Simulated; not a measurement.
# YHg2: one candidate structure, part 3 of 3

Aim: relax YHg2 from this start, CaC2 type (I4/mmm, No. 139), and see where it ends.

DFT PBE, scalar-relativistic, plane waves, PAW.

## Step 4: Relaxing cell and atoms

The input, input.yaml:

```yaml
crystal:
  lattice:
    - [-1.9841993906, 1.9841993906, 4.8040895028]
    - [1.9841993906, -1.9841993906, 4.8040895028]
    - [1.9841993906, 1.9841993906, -4.8040895028]
  atoms:
    - { symbol: "Y", position: [0.0, 0.0, 0.0] }
    - { symbol: Hg, position: [0.6677112324, 0.6677112324, 0.0] }
    - { symbol: Hg, position: [0.3322887676, 0.3322887676, 0.0] }
basis:
  ecutwfc: 420
kpoints:
  mp_grid: { grid: [16, 16, 16] }
hamiltonian:
  xc: pbe
scf:
  occupations: { method: gaussian, width: 0.1 }
output:
  forces: true
  stress: true
  eigenvalues: true
  write_density: true
  write_potential: true
  elf: true
  volumetric_format: npy
relax:
  adjacent_minimum: "off"
  f_tol: 0.01
  max_steps: 80
  cell: { stress_tol: 0.05 }
```

Command:

```sh
$ dft run input.yaml --threads 1 --pin off --max-ram 2560MiB --backend cpu --events-out ev --progress --plain --runs-dir out
```

What it wrote:

```text
Warning: RAYON_NUM_THREADS=1 ignored (pool sized by the plan → 1); use --threads N
Engine: dft, aarch64-unknown-linux-gnu
Pseudopotentials: kind: paw
Pseudopotential: Y, paw, valence charge 11, recommended cutoff 420 eV (normal), Y.paw
Pseudopotential: Hg, paw, valence charge 20, recommended cutoff 420 eV (normal), Hg.paw
Functional definition: PBE
  parameter kappa = 0.804
  parameter beta = 0.06672455060314922
  exchange = pbe_x(kappa = kappa, mu = beta*pi^2/3)
  correlation = pbe_c(beta = beta)
Crystal: 3 atoms, lattice volume = 75.656 Å³
Basis set: ecut = 420 eV, 1493 PW (Γ), exchange–correlation on 80×80×80 points (8 copies of the dense FFT grid, shifted against one another)
Bands: 31, of which v1, the nominal top of the filled ones, is band 26 counted from 1 (25 counted from 0)
Symmetry: 16 space group operations
Space group: I4/mmm (ITA 139), of the structure as read, at distance tolerance 4.2e-5 Å
k-points: 349 of 4096
Non-local potential: Y, projectors of the file, l = 0: 3, l = 1: 2, l = 2: 2, l = 3: 1
Non-local potential: Hg, projectors of the file, l = 0: 3, l = 1: 2, l = 2: 2, l = 3: 1
PAW form: soft (Blöchl's): semilocal exchange-correlation on the pseudo side does not see the compensation charge
PAW one-centre angular grid: Y, 590 points (default); XC on 64 Gauss nodes
PAW one-centre angular grid: Hg, 590 points (default); XC on 64 Gauss nodes
Initial density: superposition of atomic densities (neutral atoms: chi_scale 0, normalization atom), corrected by the library's trained network
Initial wavefunctions: pseudopotential atomic-orbital guess
Functional: x = pbe(κ = 0.804, μ = 0.2195149727645171), c = pbe(β = 0.06672455060314922)
SCF iter   1: F=—  HF=-31476.661123 eV  |F-HF|=—  |Δ(HF+E_count)|=         —  Δρ=1.99e-3  dr2=2.05e-3  ethr=1.77e-3  ⟨swp⟩=5.7  Hψ=38180  notcnv=0
preconditioner: auto → Kerker (q_TF=auto, 2.555 Å⁻¹)  [metal: Δε(μ)=0.015 eV  Ē_g=11.597 eV  σ=0.100 eV  W_gap=0.09  n_scr=22 (ndim 8)  ℏωp=24.5 eV  f_vac=0.000  D(μ)=2.05/eV (n_scr^D=10)]
SCF iter   2: F=—  HF=-31476.663105 eV  |F-HF|=—  |Δ(HF+E_count)|=   1.98e-3  Δρ=1.25e-3  dr2=9.49e-4  ethr=4.02e-6  ⟨swp⟩=2.4  Hψ=18724  notcnv=0
SCF iter   3: F=—  HF=-31476.663314 eV  |F-HF|=—  |Δ(HF+E_count)|=   2.09e-4  Δρ=2.75e-4  dr2=1.09e-4  ethr=1.86e-6  ⟨swp⟩=2.4  Hψ=16311  notcnv=0
SCF iter   4: F=—  HF=-31476.663318 eV  |F-HF|=—  |Δ(HF+E_count)|=   3.72e-6  Δρ=8.69e-5  dr2=5.19e-6  ethr=2.14e-7  ⟨swp⟩=2.1  Hψ=12660  notcnv=0
SCF iter   5: F=—  HF=-31476.663313 eV  |F-HF|=—  |Δ(HF+E_count)|=   4.71e-6  Δρ=2.92e-5  dr2=7.58e-7  ethr=1.02e-8  ⟨swp⟩=2.1  Hψ=18173  notcnv=0
SCF iter   6: F=-31476.663313 eV  HF=-31476.663313 eV  |F-HF|=2.53e-8  |Δ(HF+E_count)|=   3.54e-8  Δρ=9.93e-6  dr2=7.98e-8  ethr=1.96e-10  ⟨swp⟩=8.4  Hψ=69067  notcnv=0
SCF 1 converged in 6 iterations: F = -31476.663313 eV  dr2 = 7.98e-8
relax step   1: F+E_penalty+E_count = -31476.66331310 eV  Δ(F+E_penalty+E_count) = +0.000e0 eV  max|allowed force component| = 3.360e-2 eV/Å  Δτ_max = 0.0000 Å  P = -0.121 GPa  Ω = 75.656 Å³  (6 SCF iters, dr2 threshold 1.00e-7 eV, accepted)
Crystal: 3 atoms, lattice volume = 75.382 Å³
Initial density: handed on by an earlier stage of this run
Initial wavefunctions: those handed on with the density
iter 1 solved again at ethr=2.89e-6 eV; its pass at ethr=3.10e-3 eV (dr2=1.47e-3 eV) is discarded
SCF iter   1: F=—  HF=-31476.666057 eV  |F-HF|=—  |Δ(HF+E_count)|=         —  Δρ=8.49e-4  dr2=1.41e-3  ethr=2.89e-6  ⟨swp⟩=1.8  Hψ=55221  notcnv=0
preconditioner: auto → Kerker (q_TF=auto, 2.556 Å⁻¹)  [metal: Δε(μ)=0.006 eV  Ē_g=11.596 eV  σ=0.100 eV  W_gap=0.03  n_scr=22 (ndim 8)  ℏωp=24.6 eV  f_vac=0.000  D(μ)=2.10/eV (n_scr^D=10)]
SCF iter   2: F=—  HF=-31476.665868 eV  |F-HF|=—  |Δ(HF+E_count)|=   1.89e-4  Δρ=5.13e-4  dr2=5.48e-4  ethr=2.77e-6  ⟨swp⟩=1.0  Hψ=10824  notcnv=0
SCF iter   3: F=—  HF=-31476.665756 eV  |F-HF|=—  |Δ(HF+E_count)|=   1.12e-4  Δρ=9.96e-5  dr2=1.35e-5  ethr=1.07e-6  ⟨swp⟩=2.0  Hψ=12333  notcnv=0
SCF iter   4: F=—  HF=-31476.665760 eV  |F-HF|=—  |Δ(HF+E_count)|=   3.27e-6  Δρ=3.73e-5  dr2=9.45e-7  ethr=2.64e-8  ⟨swp⟩=2.4  Hψ=16285  notcnv=0
SCF iter   5: F=-31476.665760 eV  HF=-31476.665760 eV  |F-HF|=7.88e-8  |Δ(HF+E_count)|=   9.00e-8  Δρ=1.04e-5  dr2=1.34e-7  ethr=5.88e-10  ⟨swp⟩=9.0  Hψ=70460  notcnv=0
SCF 2 converged in 5 iterations: F = -31476.665760 eV  dr2 = 1.34e-7
relax step   2: F+E_penalty+E_count = -31476.66575973 eV  Δ(F+E_penalty+E_count) = -2.447e-3 eV  max|allowed force component| = 1.905e-2 eV/Å  Δτ_max = 0.0068 Å  P = +0.066 GPa  Ω = 75.382 Å³  energy of the carried Pulay correction = +6.149e-5 eV  (5 SCF iters, dr2 threshold 3.00e-7 eV, accepted)
Crystal: 3 atoms, lattice volume = 75.078 Å³
Basis set: ecut = 420 eV, 1485 PW (Γ), exchange–correlation on 80×80×80 points (8 copies of the dense FFT grid, shifted against one another)
iter 1 solved again at ethr=4.74e-5 eV; its pass at ethr=3.10e-3 eV (dr2=2.42e-2 eV) is discarded
SCF iter   1: F=—  HF=-31476.676195 eV  |F-HF|=—  |Δ(HF+E_count)|=         —  Δρ=3.33e-3  dr2=2.44e-2  ethr=4.74e-5  ⟨swp⟩=1.0  Hψ=50166  notcnv=0
preconditioner: auto → Kerker (q_TF=auto, 2.558 Å⁻¹)  [metal: Δε(μ)=0.011 eV  Ē_g=11.606 eV  σ=0.100 eV  W_gap=0.06  n_scr=24 (ndim 8)  ℏωp=24.6 eV  f_vac=0.000  D(μ)=2.25/eV (n_scr^D=14)]
SCF iter   2: F=—  HF=-31476.672570 eV  |F-HF|=—  |Δ(HF+E_count)|=   3.63e-3  Δρ=2.00e-3  dr2=9.73e-3  ethr=4.74e-5  ⟨swp⟩=1.0  Hψ=10821  notcnv=0
SCF iter   3: F=—  HF=-31476.670456 eV  |F-HF|=—  |Δ(HF+E_count)|=   2.11e-3  Δρ=4.87e-4  dr2=1.38e-4  ethr=1.91e-5  ⟨swp⟩=2.0  Hψ=15512  notcnv=0
SCF iter   4: F=—  HF=-31476.670452 eV  |F-HF|=—  |Δ(HF+E_count)|=   4.03e-6  Δρ=1.45e-4  dr2=5.52e-5  ethr=2.71e-7  ⟨swp⟩=2.0  Hψ=18680  notcnv=0
SCF iter   5: F=—  HF=-31476.670440 eV  |F-HF|=—  |Δ(HF+E_count)|=   1.25e-5  Δρ=3.68e-5  dr2=1.08e-6  ethr=1.08e-7  ⟨swp⟩=2.0  Hψ=15518  notcnv=0
SCF iter   6: F=-31476.670440 eV  HF=-31476.670440 eV  |F-HF|=3.00e-8  |Δ(HF+E_count)|=   2.78e-7  Δρ=1.11e-5  dr2=1.15e-7  ethr=5.88e-10  ⟨swp⟩=9.5  Hψ=72534  notcnv=0
SCF 3 converged in 6 iterations: F = -31476.670440 eV  dr2 = 1.15e-7
relax step   3: F+E_penalty+E_count = -31476.67043984 eV  Δ(F+E_penalty+E_count) = -4.680e-3 eV  max|allowed force component| = 2.414e-2 eV/Å  Δτ_max = 0.0121 Å  P = +0.174 GPa  Ω = 75.078 Å³  energy of the carried Pulay correction = +1.298e-4 eV  (6 SCF iters, dr2 threshold 3.00e-7 eV, accepted)
[... from here on, the SCF cycles and remarks between the steps are left out ...]
relax step   4: F+E_penalty+E_count = -31476.67088292 eV  Δ(F+E_penalty+E_count) = -4.431e-4 eV  max|allowed force component| = 2.933e-2 eV/Å  Δτ_max = 0.0091 Å  P = -0.521 GPa  Ω = 75.976 Å³  energy of the carried Pulay correction = -7.155e-5 eV  (6 SCF iters, dr2 threshold 3.00e-7 eV, accepted)
relax step   5: F+E_penalty+E_count = -31476.67410743 eV  Δ(F+E_penalty+E_count) = -3.225e-3 eV  max|allowed force component| = 1.825e-2 eV/Å  Δτ_max = 0.0049 Å  P = -0.100 GPa  Ω = 75.308 Å³  energy of the carried Pulay correction = +7.813e-5 eV  (6 SCF iters, dr2 threshold 3.00e-7 eV, accepted)
relax step   6: F+E_penalty+E_count = -31476.68827283 eV  Δ(F+E_penalty+E_count) = -1.417e-2 eV  max|allowed force component| = 2.186e-2 eV/Å  Δτ_max = 0.0114 Å  P = +0.174 GPa  Ω = 74.425 Å³  energy of the carried Pulay correction = +2.778e-4 eV  (7 SCF iters, dr2 threshold 8.79e-8 eV, accepted)
relax step   7: F+E_penalty+E_count = -31476.68646817 eV  Δ(F+E_penalty+E_count) = +1.805e-3 eV  max|allowed force component| = 4.766e-2 eV/Å  Δτ_max = 0.0021 Å  P = +0.187 GPa  Ω = 73.747 Å³  energy of the carried Pulay correction = +4.328e-4 eV  (6 SCF iters, dr2 threshold 3.00e-7 eV, rejected (line search))
relax step   8: F+E_penalty+E_count = -31476.68995884 eV  Δ(F+E_penalty+E_count) = -1.686e-3 eV  max|allowed force component| = 3.633e-2 eV/Å  Δτ_max = 0.0133 Å  P = -0.483 GPa  Ω = 75.160 Å³  energy of the carried Pulay correction = +1.114e-4 eV  (10 SCF iters, accepted)
relax step   9: F+E_penalty+E_count = -31476.69168015 eV  Δ(F+E_penalty+E_count) = -1.721e-3 eV  max|allowed force component| = 3.341e-3 eV/Å  Δτ_max = 0.0090 Å  P = -0.019 GPa  Ω = 74.434 Å³  energy of the carried Pulay correction = +2.758e-4 eV  (6 SCF iters, dr2 threshold 3.00e-7 eV, accepted)
relax step  10: F+E_penalty+E_count = -31476.69651731 eV  Δ(F+E_penalty+E_count) = -4.837e-3 eV  max|allowed force component| = 5.758e-4 eV/Å  Δτ_max = 0.0000 Å  P = +0.137 GPa  Ω = 74.434 Å³  stress off target by 4.52e-1 GPa  SCF on the basis re-selected at this cell (its energy is not comparable with the rows above)  (7 SCF iters)
relax step  11: F+E_penalty+E_count = -31476.69677374 eV  Δ(F+E_penalty+E_count) = -2.564e-4 eV  max|allowed force component| = 5.361e-2 eV/Å  Δτ_max = 0.0072 Å  P = -0.198 GPa  Ω = 74.754 Å³  energy of the carried Pulay correction = -7.228e-5 eV  (5 SCF iters, dr2 threshold 3.00e-7 eV, accepted)
relax step  12: F+E_penalty+E_count = -31476.69879900 eV  Δ(F+E_penalty+E_count) = -2.025e-3 eV  max|allowed force component| = 3.827e-3 eV/Å  Δτ_max = 0.0108 Å  P = +0.023 GPa  Ω = 74.405 Å³  energy of the carried Pulay correction = +1.133e-8 eV  (6 SCF iters, dr2 threshold 2.45e-7 eV, accepted)
relax step  13: F+E_penalty+E_count = -31476.69911494 eV  Δ(F+E_penalty+E_count) = -3.159e-4 eV  max|allowed force component| = 1.006e-3 eV/Å  Δτ_max = 0.0011 Å  P = -0.015 GPa  Ω = 74.497 Å³  energy of the carried Pulay correction = -1.855e-5 eV  (5 SCF iters, dr2 threshold 3.66e-8 eV, accepted)
iter 1 solved again at ethr=8.46e-9 eV; its pass at ethr=3.10e-3 eV (dr2=4.32e-6 eV) is discarded
SCF iter   1: F=—  HF=-31476.699013 eV  |F-HF|=—  |Δ(HF+E_count)|=         —  Δρ=1.62e-4  dr2=5.53e-7  ethr=8.46e-9  ⟨swp⟩=4.0  Hψ=67903  notcnv=0
preconditioner: auto → Kerker (q_TF=auto, 2.561 Å⁻¹)  [metal: Δε(μ)=0.002 eV  Ē_g=11.644 eV  σ=0.100 eV  W_gap=0.01  n_scr=24 (ndim 8)  ℏωp=24.7 eV  f_vac=0.000  D(μ)=2.36/eV (n_scr^D=12)]
SCF iter   2: F=—  HF=-31476.699093 eV  |F-HF|=—  |Δ(HF+E_count)|=   8.02e-5  Δρ=8.24e-5  dr2=1.47e-7  ethr=1.08e-9  ⟨swp⟩=1.0  Hψ=10829  notcnv=0
SCF iter   3: F=—  HF=-31476.699121 eV  |F-HF|=—  |Δ(HF+E_count)|=   2.80e-5  Δρ=1.31e-6  dr2=1.00e-9  ethr=2.89e-10  ⟨swp⟩=2.0  Hψ=14670  notcnv=0
SCF iter   4: F=—  HF=-31476.699121 eV  |F-HF|=—  |Δ(HF+E_count)|=   1.31e-9  Δρ=3.18e-7  dr2=1.18e-10  ethr=1.96e-12  ⟨swp⟩=2.0  Hψ=19346  notcnv=0
SCF iter   5: F=-31476.699121 eV  HF=-31476.699121 eV  |F-HF|=1.46e-11  |Δ(HF+E_count)|=  2.18e-11  Δρ=9.14e-8  dr2=6.69e-12  ethr=1.00e-12  ⟨swp⟩=5.3  Hψ=43775  notcnv=0
SCF 14 converged in 5 iterations: F = -31476.699121 eV  dr2 = 6.69e-12
relax step  14: F+E_penalty+E_count = -31476.69912094 eV  Δ(F+E_penalty+E_count) = -6.000e-6 eV  max|allowed force component| = 1.072e-3 eV/Å  Δτ_max = 0.0000 Å  P = -0.015 GPa  Ω = 74.497 Å³  stress off target by 3.11e-2 GPa  SCF on the basis re-selected at this cell (its energy is not comparable with the rows above)  (5 SCF iters)
basis re-selected at this cell: Δ(F+E_penalty+E_count) = -6.000e-6 eV, ΔP = -0.001 GPa vs the last step (what re-selecting the basis moved, of the pressure what is left beyond the Pulay correction that the steps carried, after the strain that the cell walked since its last selection, with what the two solves' SCF thresholds leave and, on support functions, any second-order correction that the steps lacked; it is no measure of the basis error at this ecutwfc). This SCF's stress stands 3.11e-2 GPa from its target on what of the cell is left free (relax.cell.stress_tol is 5.00e-2 GPa) and its largest allowed force component is 1.07e-3 eV/Å (relax.f_tol is 1.00e-2 eV/Å): within both
SCF converged after 5 iterations
Free energy (F): -31476.699121 eV
Harris-Foulkes:  -31476.699121 eV  (|F-HF|=1.46e-11)
Internal energy: -31476.687342 eV  (E = F + TS)
E sigma→0 (E₀):  -31476.693232 eV
Entropy (-TS):   -0.011779 eV (-3.926 meV/atom)
Fermi energy:    14.136924 eV
--- Per-component energies (eV) ---
  E_band       = -899.373322
  E_kinetic    = 1512.727278
  E_local      = -6073.124769  (includes V_loc(G=0)·N_el)
  E_nonlocal   = 190.570220
  E_hartree    = 2565.362399
  E_xc         = -616.274109
  E_vxc        = -726.517517  (∫ρ·V_xc dr)
  E_paw        = -22712.192724  (= ΣΔE_a)
  E_vpaw       = -933.755199  (= ΣTr[D̂ρ^β])
  E_aug_tail   = 0.001857  (compensation charges beyond the density's cutoff)
  E_ewald      = -6343.757496
  E_smearing   = -0.011779  (= −TS)
  E_closure    = 0.000000  (closes the sum)
  Σ components = -31476.699121   (vs F -31476.699121, Δ=0.00e0)
--- Forces (eV/Å), atoms counted from 1 ---
  atom   1  Y     -0.00000000    -0.00000000     0.00000000
  atom   2  Hg     0.00000000     0.00000000     0.00107198
  atom   3  Hg    -0.00000000     0.00000000    -0.00107198
  max |Σ_I F_I| component: 1.39e-17 eV/Å
--- Stress (GPa, compression-positive) ---
       -0.031115       0.000000      -0.000000
        0.000000      -0.031115      -0.000000
        0.000000       0.000000       0.016846
  P = ⅓ Tr σ = -0.0151 GPa (-0.151 kbar)
--- Band table (eV; the first three rows and the last of 349) ---
  k-point 0: bands = ["-101.2043", "-101.2033", "-49.6357", "-49.6262", "-49.6262", "-49.6214", "-49.6130", "-49.6130", "-29.2160", "-9.2400", "-9.0746", "-9.0746", "5.6048", "6.2384", "6.4198", "6.7339", "6.7339", "6.8172", "6.8970", "6.9954", "7.3071", "7.3071", "7.4776", "11.3674", "11.8533", "14.0798", "15.7463", "15.7463", "17.5772", "17.7804", "21.0259"]
  k-point 1: bands = ["-101.2043", "-101.2033", "-49.6357", "-49.6268", "-49.6264", "-49.6207", "-49.6135", "-49.6131", "-29.2146", "-9.2375", "-9.0848", "-9.0837", "5.7104", "6.2641", "6.4440", "6.7273", "6.7396", "6.7867", "6.8983", "6.9914", "7.2892", "7.3216", "7.4630", "11.3377", "11.9806", "14.1413", "15.6117", "15.9035", "17.5628", "17.6093", "19.9620"]
  k-point 2: bands = ["-101.2043", "-101.2034", "-49.6356", "-49.6277", "-49.6269", "-49.6191", "-49.6148", "-49.6132", "-29.2107", "-9.2304", "-9.1132", "-9.1094", "6.0026", "6.3348", "6.5125", "6.6802", "6.7148", "6.7379", "6.9066", "7.0124", "7.2597", "7.3580", "7.4388", "11.2951", "12.3274", "14.3232", "15.2325", "16.2703", "16.9617", "17.6471", "18.7765"]
  k-point 348: bands = ["-101.2043", "-101.2033", "-49.6348", "-49.6263", "-49.6263", "-49.6223", "-49.6130", "-49.6130", "-29.2159", "-9.2444", "-9.0744", "-9.0744", "6.1715", "6.1990", "6.2986", "6.6935", "6.6935", "6.8415", "6.9789", "7.3307", "7.3307", "7.4486", "7.5926", "8.0594", "14.0744", "15.5042", "16.6495", "16.6495", "17.6265", "17.7921", "18.2858"]
--- Relaxed structure (12 steps of the walk, 11 accepted, 2 SCFs on fresh bases) ---
  F+E_penalty+E_count = -31476.69912094 eV   max|allowed force component| = 1.072e-3 eV/Å   (the final SCF, on the basis selected at the relaxed cell)
  cell:  # Å, volume = 74.4971 Å³
    - [-1.8206197783195481, 1.8206197783195481, 5.618763362508903]
    - [1.8206197783195481, -1.8206197783195481, 5.618763362508903]
    - [1.8206197783195481, 1.8206197783195481, -5.618763362508903]
  atoms:
    - { symbol: Y, position: [-3.610930801696653e-19, -3.610930801696656e-19, -4.674964151865735e-34] }
    - { symbol: Hg, position: [0.6682782167290858, 0.6682782167290858, 2.3514824323867988e-34] }
    - { symbol: Hg, position: [0.331721783270914, 0.331721783270914, 2.0125266309196334e-34] }
```

Run time: 11 min. Hardware: 1 thread of Arm Neoverse V1, shared host; peak memory 0.84 GiB.

The steps of the relaxation:

```
step  E - E(step 1) (eV/cell)  largest force component (eV/Å)  pressure (GPa)  volume (Å³)
   1                   0.0000                          0.0336           -0.12        75.66
   2                  -0.0024                          0.0190            0.07        75.38
   3                  -0.0071                          0.0241            0.17        75.08
   4                  -0.0076                          0.0293           -0.52        75.98
   5                  -0.0108                          0.0182           -0.10        75.31
   6                  -0.0250                          0.0219            0.17        74.43
   7                  -0.0232                          0.0477            0.19        73.75
   8                  -0.0266                          0.0363           -0.48        75.16
   9                  -0.0284                          0.0033           -0.02        74.43
  10                  -0.0332                          0.0006            0.14        74.43
  11                  -0.0335                          0.0536           -0.20        74.75
  12                  -0.0355                          0.0038            0.02        74.40
  13                  -0.0358                          0.0010           -0.01        74.50
  14                  -0.0358                          0.0011           -0.02        74.50
```

Step 1 is the start. Steps 10, 14 each repeat the geometry before them on a plane-wave basis chosen anew, so the energy can jump there without any move. Step 7 was tried and not accepted.

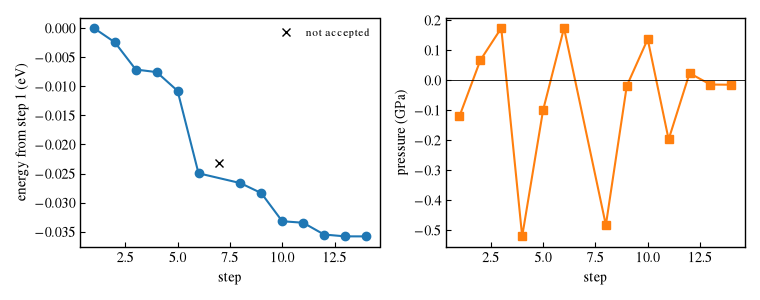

Energy and pressure along the relaxation.

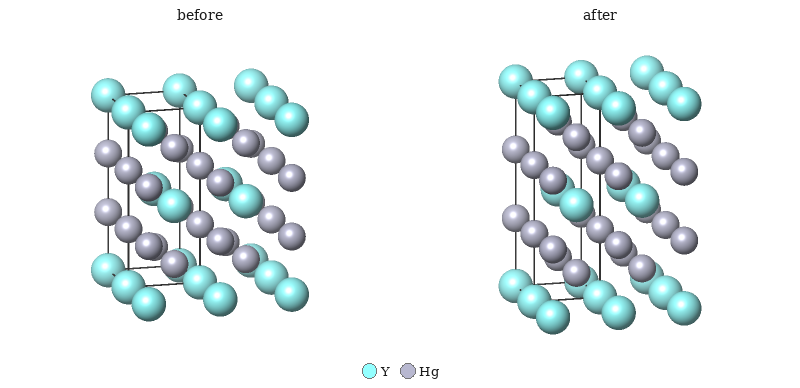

The structure before (left) and after (right) the relaxation, drawn at the same scale.

Lengths and angles in the start's conventional setting:

|  | before | after | change |
| --- | --- | --- | --- |
| a (Å) | 3.968 | 3.641 | -8.2 % |
| b (Å) | 3.968 | 3.641 | -8.2 % |
| c (Å) | 9.608 | 11.238 | +17.0 % |
| volume (Å³/atom) | 25.22 | 24.83 | -1.5 % |
| shortest distance (Å) | 3.193 | 3.163 | -0.9 % |
| space group (0.01 Å) | I4/mmm | I4/mmm | same |

Forces and stress were held to the start's 16 operations: a distortion of lower symmetry was not tested.

The maps below are laid out on this run's own conventional cell (a, b, c = 3.641, 3.641, 11.238 Å).

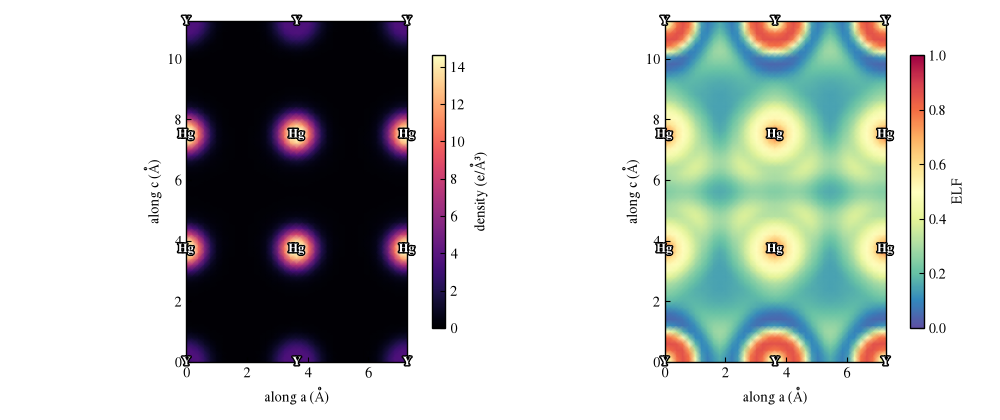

Density (left) and ELF (right) in a lattice plane of the grid's cell (edges 3.64 and 11.24 Å, at 0.000 of the third edge), which holds Y and Hg. Only atoms in the plane are labelled; the density scale stops at 14.62 e/Å³. Both are smooth fields of the valence electrons: close to the nuclei they are not physical.

## Step 5: A run with other settings

The input, input.yaml:

```yaml
crystal:
  lattice:
    - [-1.8206197783, 1.8206197783, 5.6187633625]
    - [1.8206197783, -1.8206197783, 5.6187633625]
    - [1.8206197783, 1.8206197783, -5.6187633625]
  atoms:
    - { symbol: "Y", position: [0.0, 0.0, 0.0] }
    - { symbol: Hg, position: [0.6682782167, 0.6682782167, 0.0] }
    - { symbol: Hg, position: [0.3317217833, 0.3317217833, 0.0] }
basis:
  ecutwfc: 420
  ecutrho_ratio: 2
kpoints:
  mp_grid: { grid: [16, 16, 16] }
hamiltonian:
  xc: pbe
scf:
  occupations: { method: gaussian, width: 0.1 }
  max_iter: 100
output:
  forces: true
  eigenvalues: true
  stress: true
```

Command:

```sh
$ dft run input.yaml --threads 1 --pin off --max-ram 2560MiB --backend cpu --events-out ev --progress --plain --runs-dir out
```

What it wrote (excerpt; [...] marks lines left out):

```text
Warning: basis.ecutrho_ratio = 2 (ecutrho = 840 eV) is below the records' recommended 1680 eV
settings of this run that can trade accuracy for cost: basis.ecutrho_ratio < 4. Do not mix this run's numbers with those of runs without the same settings; the input reference describes each key
Warning: RAYON_NUM_THREADS=1 ignored (pool sized by the plan → 1); use --threads N
[...]
[... 2 set-up lines as earlier in the session ...]
[...]
  atom   2  Hg     0.00000000    -0.00000000     0.00160133
  atom   3  Hg     0.00000000    -0.00000000    -0.00160133
[...]
--- Stress (GPa, compression-positive) ---
       -0.021534       0.000000       0.000000
        0.000000      -0.021534       0.000000
        0.000000       0.000000       0.030631
  P = ⅓ Tr σ = -0.0041 GPa (-0.041 kbar)
--- Band table (eV; the first three rows and the last of 349) ---
[...]
settings of this run that can trade accuracy for cost: basis.ecutrho_ratio < 4. Do not mix this run's numbers with those of runs without the same settings; the input reference describes each key
```

Wall time 49 s (1 thread of Arm Neoverse V1, shared host); peak memory 0.84 GiB.

## Step 6: Checking the result

This run ends as converged, with warnings (cutoff below recommended). Its log warns: «basis.ecutrho_ratio = 2 (ecutrho = 840 eV) is below the records' recommended 1680 eV»

In the input, basis.ecutrho_ratio is 2. What could go wrong: density grid too coarse. No harm here: the energy lies within 1 meV an atom of the sound run's.

The way back: delete basis.ecutrho_ratio (the default then holds).

```tsv
run	ending	energy change	pressure (GPa)	gap (eV)	force (eV/Å)	cycles	time
step 4	converged	0	0.0	0.00	0.00	-	11 min
altered	converged	0.0 meV/atom	0.0	0.00	0.00	6	49 s
```

Changing the numerical grids leaves the energy as it was (0.0 meV/atom).

## Step 7: Results

This closing draws on all 3 parts. Changes of volume or cell count from the first structure of part 1.

Formation energies count from the elements, computed with the same settings in runs not shown here.

| quantity | value |
| --- | --- |
| cell (conventional) | a = 3.641 Å, b = 3.641 Å, c = 11.238 Å, α = 90.00°, β = 90.00°, γ = 90.00° |
| space group | I4/mmm (No. 139) |
| volume | 24.83 Å³/atom |
| gap on the mesh | none (metal) |
| formation energy from the elements | -0.380 eV/atom |

**Reading.** The space group stayed I4/mmm, and from the first guess the volume went from 23.87 to 24.83 Å³/atom. With -0.38 eV/atom it lies under the elements, which doesn't yet make it stable against other compounds of them. Spin-orbit coupling is left out for Hg. Where forces pass 15 eV/Å atoms stand far too close, the PAW spheres overlap strongly and those numbers are rough.
